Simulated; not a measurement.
# BClHS with multiplicity 2: molecular dynamics, part 2 of 2

Aim: follow the molecule's vibrations and see whether its bonds hold. The start is relaxed first. Runs: 100 steps of 0.25 fs under a Nosé-Hoover thermostat at 1000 K; 100 steps of 0.5 fs under a Langevin thermostat at 500 K; 100 steps of 0.25 fs at constant energy, with velocities drawn for 50 K. SMILES of the start: S[B]Cl.

UKS PBE0/def2-SVP.

### Step 10. Snapshots as a file

Positions (Å) and forces (eV/Å):

```xyz
4
time_fs=6.0 T=338 dE=0.0153
S     0.652   -0.817    0.554   -0.598    0.731   -0.878
B    -0.326    0.511   -0.273   -0.367   -0.789   -0.098
Cl   -2.090    0.644   -0.450    1.100   -0.074    0.465
H     1.643   -0.711   -0.385   -0.135    0.132    0.511
4
time_fs=12.5 T=331 dE=0.0091
S     0.659   -0.823    0.531   -1.607    0.953   -0.416
B    -0.344    0.533   -0.308    0.297   -1.221    0.214
Cl   -2.100    0.646   -0.421    0.927   -0.077    0.375
H     1.728   -0.717   -0.263    0.383    0.345   -0.173
4
time_fs=19.0 T=522 dE=-0.0815
S     0.645   -0.818    0.499   -0.350    0.895   -0.884
B    -0.353    0.508   -0.332    0.461   -0.922    0.226
Cl   -2.103    0.649   -0.386    0.773   -0.150    0.277
H     1.869   -0.599   -0.120   -0.884    0.178    0.381
4
time_fs=25.0 T=797 dE=-0.2068
S     0.625   -0.805    0.467   -0.812    0.012    0.058
B    -0.352    0.456   -0.348   -0.106   -0.017   -0.003
Cl   -2.097    0.648   -0.348    0.688   -0.238    0.128
H     1.836   -0.402    0.060    0.230    0.243   -0.183
4
time_fs=31.0 T=683 dE=-0.1386
S     0.602   -0.789    0.438    1.220   -0.416    0.569
B    -0.353    0.402   -0.362   -1.020    1.256   -0.450
Cl   -2.086    0.644   -0.305    0.433   -0.306   -0.083
H     1.802   -0.122    0.255   -0.633   -0.533   -0.036
4
time_fs=37.5 T=443 dE=-0.0459
S     0.586   -0.781    0.415    0.418   -1.280    0.930
B    -0.384    0.384   -0.393   -0.372    1.441   -0.470
Cl   -2.072    0.637   -0.259   -0.571   -0.197   -0.196
H     1.673   -0.004    0.426    0.524    0.035   -0.264
4
time_fs=44.0 T=321 dE=0.0038
S     0.576   -0.784    0.402    0.768    0.158    0.459
B    -0.419    0.415   -0.437    1.319    0.437    0.062
Cl   -2.066    0.631   -0.215   -1.649    0.007   -0.133
H     1.675    0.046    0.510   -0.439   -0.602   -0.389
4
time_fs=50.0 T=379 dE=-0.0321
S     0.571   -0.786    0.395   -0.571    0.046   -0.061
B    -0.413    0.456   -0.478    1.078   -0.226    0.576
Cl   -2.073    0.625   -0.176   -1.085    0.047   -0.226
H     1.667   -0.032    0.455    0.578    0.133   -0.289
```

Reading of run 2. Against a set 500 K the second half averages 499 K, going from 797 to 379 K over that half. The bonding pattern survives the run.

### Step 11. Run 3

100 steps of 0.25 fs at constant energy, with velocities drawn for 50 K, starting from the last frame of an earlier run, with new velocities.

Input file input.yaml:

```yaml
crystal:
  periodic: [false, false, false]
  atoms:
    - { symbol: S, position_ang: [0.570635, -0.786098, 0.394525] }
    - { symbol: B, position_ang: [-0.412813, 0.45605, -0.478027] }
    - { symbol: Cl, position_ang: [-2.07287, 0.625062, -0.176507] }
    - { symbol: H, position_ang: [1.666777, -0.031492, 0.454835] }
magnetization:
  spin_polarized: true
  initial_magnetization: 1
basis:
  gaussian: { orbitals: def2-SVP }
hamiltonian:
  xc: pbe0
md:
  timestep: 0.25
  n_steps: 100
  ensemble: nve
  temperature: 50.0
  initial_velocities: maxwell_boltzmann
  seed: 619256
```

Command:

```bash
> dft run input.yaml --threads 1 --pin off --max-ram 2048MiB --backend cpu --events-out ev --progress --plain --runs-dir out
```

Standard output (excerpt; [...] marks lines left out):

```text
Warning: RAYON_NUM_THREADS=1 ignored (pool sized by the plan → 1); use --threads N
[...]
Functional definition: PBE0
[...]
564 factors; integrals over basis functions are off by at most 2.3e-4 eV
[...]
mean field -24033.60047335 eV, -883.2185268362 hartree, gradient 3.7e-5 eV, S^2 0.753482; 0 other end points of the search recorded, 0 dependent functions left out
[...]
reference -24033.60049255 eV, -883.2185275418 hartree; 20, 19 occupied and 35, 36 virtual orbitals, 564 factors
md step     0: t =     0.00 fs  T =    50.0 K  F+E_penalty+E_count = -24033.60047335 eV  E_kin = 0.012926 eV  conserved = -24033.58754735 eV  (29 SCF iters)
[...]
md step    12: t =     3.00 fs  T =    38.4 K  F+E_penalty+E_count = -24033.59749660 eV  E_kin = 0.009932 eV  conserved = -24033.58756412 eV  (25 SCF iters)
[...]
md step    24: t =     6.00 fs  T =   106.3 K  F+E_penalty+E_count = -24033.61501869 eV  E_kin = 0.027469 eV  conserved = -24033.58754998 eV  (27 SCF iters)
[...]
md step    36: t =     9.00 fs  T =   288.6 K  F+E_penalty+E_count = -24033.66217831 eV  E_kin = 0.074603 eV  conserved = -24033.58757505 eV  (28 SCF iters)
[...]
md step    48: t =    12.00 fs  T =   447.3 K  F+E_penalty+E_count = -24033.70320742 eV  E_kin = 0.115643 eV  conserved = -24033.58756445 eV  (28 SCF iters)
md step    49: t =    12.25 fs  T =   459.3 K  F+E_penalty+E_count = -24033.70630529 eV  E_kin = 0.118741 eV  conserved = -24033.58756408 eV  (29 SCF iters)
md step    50: t =    12.50 fs  T =   471.5 K  F+E_penalty+E_count = -24033.70944465 eV  E_kin = 0.121880 eV  conserved = -24033.58756440 eV  (29 SCF iters)
```

### Step 12. The output, continued: dynamics from the last frame of an earlier run

The log, continued (excerpt; [...] marks lines left out):

```text
md step    51: t =    12.75 fs  T =   483.7 K  F+E_penalty+E_count = -24033.71262087 eV  E_kin = 0.125055 eV  conserved = -24033.58756541 eV  (29 SCF iters)
[...]
md step    63: t =    15.75 fs  T =   601.7 K  F+E_penalty+E_count = -24033.74313701 eV  E_kin = 0.155553 eV  conserved = -24033.58758438 eV  (29 SCF iters)
[...]
md step    75: t =    18.75 fs  T =   640.2 K  F+E_penalty+E_count = -24033.75306021 eV  E_kin = 0.165500 eV  conserved = -24033.58756045 eV  (27 SCF iters)
[...]
md step    87: t =    21.75 fs  T =   733.6 K  F+E_penalty+E_count = -24033.77724039 eV  E_kin = 0.189660 eV  conserved = -24033.58758075 eV  (30 SCF iters)
[...]
md step    99: t =    24.75 fs  T =   768.7 K  F+E_penalty+E_count = -24033.78629343 eV  E_kin = 0.198724 eV  conserved = -24033.58756960 eV  (27 SCF iters)
[...]
md step   100: t =    25.00 fs  T =   768.7 K  F+E_penalty+E_count = -24033.78628689 eV  E_kin = 0.198717 eV  conserved = -24033.58756973 eV  (29 SCF iters)
Total energy: -24033.78630579 eV, -883.2253560524 hartree
Atom 0 at     0.590575    -0.779665     0.403222 Å, force    -0.089882    -0.493130     0.377715 eV/Å
Atom 1 at    -0.364582     0.468581    -0.373327 Å, force    -0.780803     0.342493    -0.255550 eV/Å
Atom 2 at    -2.108696     0.628871    -0.198727 Å, force     0.655750    -0.040380     0.002443 eV/Å
Atom 3 at     1.775315    -0.504436    -0.163159 Å, force     0.214935     0.191018    -0.124608 eV/Å
Dipole moment:     0.274061    -0.089084     0.002074 e Å
```

It took 3.5 min on 1 thread of AMD EPYC 7R43 (Zen 3), shared host; peak memory 0.14 GiB.

### Step 13. Frames and traces

One step in 8; energies are changes from step 0:

| time (fs) | T (K) | potential energy change (meV/atom) | total energy change (meV/atom) |
| --- | --- | --- | --- |
| 0.0 | 50 | 0.0 | 0.00 |
| 2.0 | 30 | 1.3 | 0.00 |
| 4.0 | 52 | -0.1 | 0.00 |
| 6.0 | 106 | -3.6 | 0.00 |
| 8.0 | 222 | -11.1 | 0.00 |
| 10.0 | 349 | -19.3 | -0.01 |
| 12.0 | 447 | -25.7 | 0.00 |
| 14.0 | 544 | -31.9 | -0.01 |
| 16.0 | 606 | -36.0 | -0.01 |
| 18.0 | 628 | -37.3 | 0.00 |
| 20.0 | 675 | -40.4 | 0.00 |
| 22.0 | 740 | -44.6 | -0.01 |
| 24.0 | 767 | -46.4 | -0.01 |
| 25.0 | 769 | -46.5 | -0.01 |

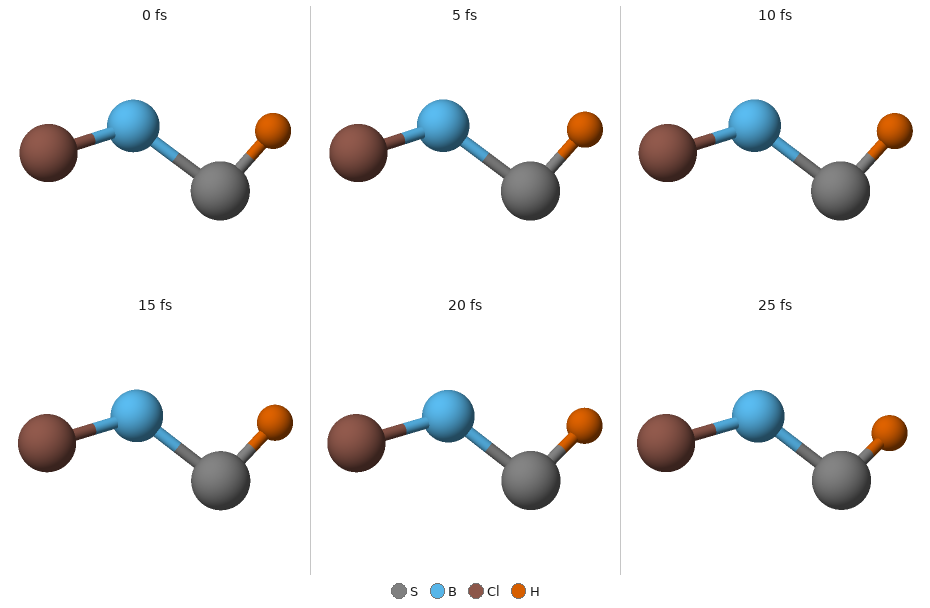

The system at six times, viewed from a chosen angle. Sticks join atoms within a bonding distance in each frame.

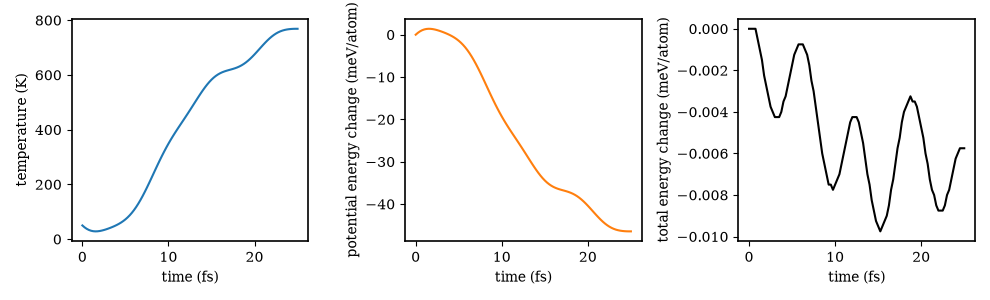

Traces against time; each panel has its own scale.

### Step 14. Snapshots as a file

Positions (Å) and forces (eV/Å):

```xyz
4
time_fs=3.0 T=38 dE=0.0030
S     0.573   -0.788    0.396   -0.266    0.426   -0.121
B    -0.418    0.460   -0.480    1.282   -0.350    0.633
Cl   -2.074    0.626   -0.177   -1.177    0.054   -0.202
H     1.684   -0.025    0.458    0.162   -0.130   -0.311
4
time_fs=6.2 T=117 dE=-0.0174
S     0.574   -0.789    0.397    0.190    0.735   -0.114
B    -0.411    0.461   -0.477    1.032   -0.329    0.658
Cl   -2.078    0.627   -0.178   -0.912    0.025   -0.232
H     1.717   -0.032    0.431   -0.310   -0.431   -0.311
4
time_fs=9.5 T=320 dE=-0.0698
S     0.576   -0.788    0.397   -0.101    0.368   -0.048
B    -0.396    0.459   -0.468    0.409   -0.159    0.617
Cl   -2.085    0.627   -0.179   -0.378   -0.029   -0.293
H     1.727   -0.077    0.373    0.070   -0.180   -0.276
4
time_fs=12.5 T=471 dE=-0.1090
S     0.578   -0.786    0.397   -0.329   -0.041    0.108
B    -0.378    0.456   -0.454   -0.268    0.087    0.490
Cl   -2.092    0.628   -0.182    0.157   -0.081   -0.328
H     1.741   -0.136    0.294    0.439    0.035   -0.271
4
time_fs=15.5 T=596 dE=-0.1413
S     0.578   -0.784    0.398    0.348   -0.017    0.181
B    -0.362    0.453   -0.436   -0.835    0.346    0.290
Cl   -2.099    0.629   -0.185    0.584   -0.118   -0.314
H     1.785   -0.196    0.193   -0.097   -0.212   -0.158
4
time_fs=18.8 T=640 dE=-0.1526
S     0.580   -0.782    0.399    0.940   -0.083    0.144
B    -0.353    0.454   -0.415   -1.181    0.539    0.051
Cl   -2.104    0.629   -0.189    0.844   -0.127   -0.243
H     1.823   -0.280    0.069   -0.603   -0.329    0.048
4
time_fs=22.0 T=740 dE=-0.1785
S     0.585   -0.780    0.401    0.494   -0.403    0.259
B    -0.354    0.459   -0.393   -1.156    0.541   -0.143
Cl   -2.108    0.629   -0.194    0.864   -0.098   -0.128
H     1.808   -0.394   -0.052   -0.202   -0.040    0.013
4
time_fs=25.0 T=769 dE=-0.1858
S     0.591   -0.780    0.403   -0.090   -0.493    0.378
B    -0.365    0.469   -0.373   -0.781    0.343   -0.256
Cl   -2.109    0.629   -0.199    0.656   -0.040    0.002
H     1.775   -0.504   -0.163    0.215    0.191   -0.125
```

Reading of run 3. The temperature starts at 50 K and averages 652 K in the second half, where it ranges from 471 to 769 K; the start was no minimum (force components up to 1.1 eV/Å), and the potential energy that it sheds (39 meV/atom) turns into motion, which in so few atoms is no thermal temperature. The total energy strays from its start by at most 0.01 meV/atom, under 0.1 % of the mean kinetic energy, so a step of 0.25 fs is short enough over this time. The bonding pattern survives the run.

### Step 15. Summary of results

This closing draws on all 2 parts.

| quantity | value |
| --- | --- |
| relaxation of the start | 9 moves, 1.019 eV lower |
| run 1: length | 100 steps of 0.25 fs |
| run 1: temperature, first and last step | 1000 and 230 K |
| run 1: temperature, second half | mean 291 K, from 207 to 450 K |
| run 1: potential energy, second half | +52 meV/atom from this run's first step |
| run 1: largest change of the conserved energy | 0.01 meV/atom |
| run 1: bonds formed or broken | 0 |
| run 2: length | 100 steps of 0.5 fs |
| run 2: temperature, first and last step | 375 and 379 K |
| run 2: temperature, second half | mean 499 K, from 291 to 804 K |
| run 2: potential energy, second half | -16 meV/atom from this run's first step |
| run 2: bonds formed or broken | 0 |
| run 3: length | 100 steps of 0.25 fs |
| run 3: temperature, first and last step | 50 and 769 K |
| run 3: temperature, second half | mean 652 K, from 471 to 769 K |
| run 3: potential energy, second half | -39 meV/atom from this run's first step |
| run 3: largest change of the total energy | 0.01 meV/atom |
| run 3: bonds formed or broken | 0 |

In words: Mean temperatures of the second halves: 291 K, 499 K, 652 K. No bond formed or broke in any run. Averages from a run of 25 fs with 4 atoms are rough. The nuclei move classically, without zero-point motion, which matters most for hydrogen.
